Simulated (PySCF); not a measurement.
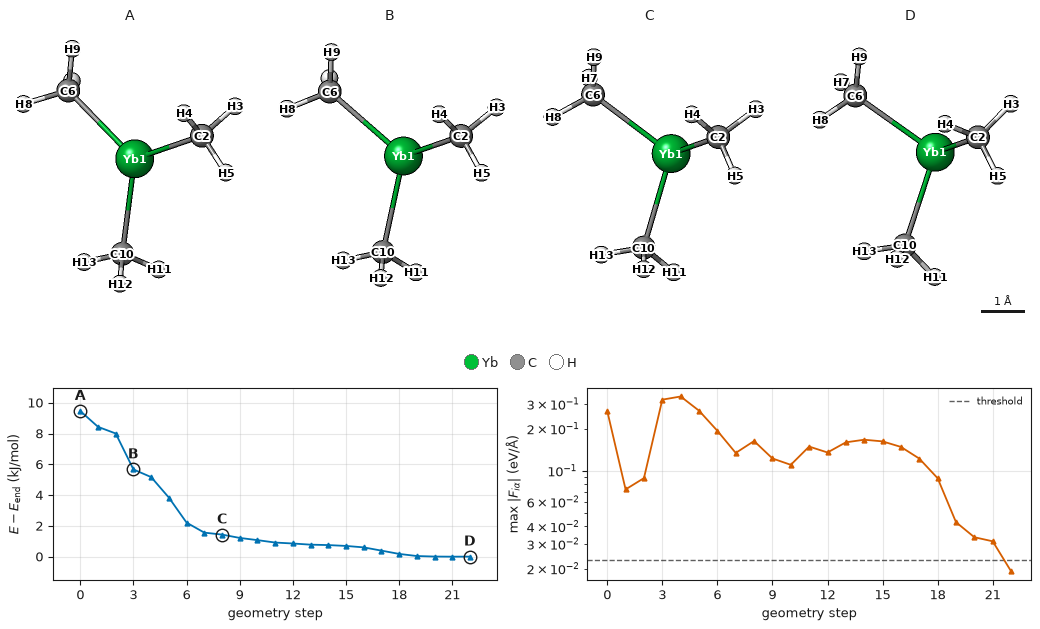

Frames of a relaxation of C₃H₉Yb, marked on the history of the run. The picture is a ball-and-stick view, seen from a free direction.

The start is a saddle point found before, displaced along its imaginary mode.

All numbers below come from RKS r2SCAN, Yb lcecp-1-SVP with ECP59, C def2-SVP, H def2-SVP; non-relativistic Hamiltonian with scalar-relativistic core potentials; density fitting (PySCF 2.14.0). (symmetry kept (C3))

Q: What happens along the run?

A: After 22 geometry steps the energy has fallen by 9.46 kJ/mol. Largest force component: 0.27 eV/Å at the start, 0.019 eV/Å at the end. The largest move after the best rigid fit is that of Yb1, 0.78 Å. Largest moves by element: Yb 0.78 Å, H 0.62 Å, C 0.20 Å. Near-neighbour distances that change, for instance: Yb1–C10 2.354 → 2.321 Å, C10–H11 1.118 → 1.110 Å. Bond angles that change, for instance: C2–Yb1–C6 119.6° → 107.2°, Yb1–C10–H12 113.8° → 108.0°, Yb1–C10–H11 111.7° → 116.5°. The run took 4 min on 2 threads of Arm Neoverse V1, with other jobs on the host, peak memory 2.3 GiB. From step 0 to 3: Yb1 moves most (0.34 Å), energy −3.79 kJ/mol. From step 3 to 8: Yb1 moves most (0.29 Å), energy −4.23 kJ/mol. From step 8 to 22: H atoms move most (0.29 Å), energy −1.43 kJ/mol.
